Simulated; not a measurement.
# Where Sr sits on Y(0001)

Sr atoms on one face of a Y(0001) slab of four planes, one for every nine atoms of the outermost plane. The atoms were relaxed with PBEsol. Deeper planes are drawn paler.

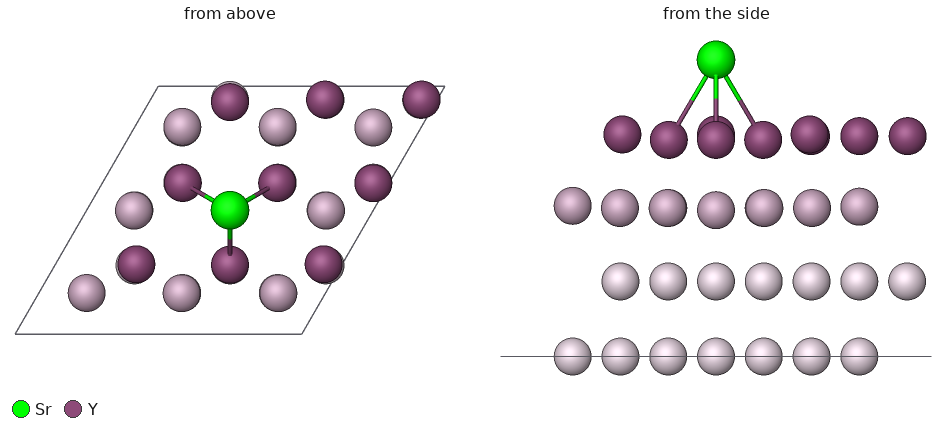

Each Sr sits in a hollow between three atoms, 2.94 Å above the outermost plane of Y, with Sr–Y distances of 3.70 Å. An atom of the second plane lies straight below, which makes it the hcp hollow. Whether another site would be lower in energy isn't told by this run.

Measured cost: 11 min on 4 threads of Arm Neoverse V1, shared host (relaxation of atoms, PBEsol, SrY36, 37 atoms, k-mesh 4×4×1, cutoff 420 eV).
